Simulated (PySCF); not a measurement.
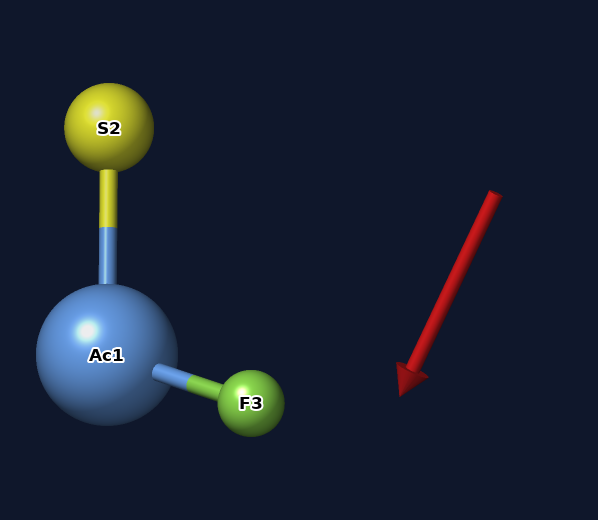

The arrow beside the molecule shows the direction of the dipole moment, from the negative to the positive end (its length means nothing). Charge 0, singlet. Computed geometry: B3LYP/RSC97/def2-SVP with core potentials optimisation. Properties computed with RKS-based B3LYP, Ac Stuttgart RSC 1997 with ECP60, S def2-SVP, F def2-SVP; scalar-relativistic core potentials; density fitting (PySCF 2.14.0).

> Estimate the dipole moment.

8.91 D; it points from the side of S2 to the side of Ac1 (the outermost atoms at the two ends).

The search tried a few shapes and spins; others may lie lower.

The PySCF run behind this (3 atoms in its input) took 1.8 min (wall time) on 4 threads of Arm Neoverse V1. The host was shared, so the time is rough.
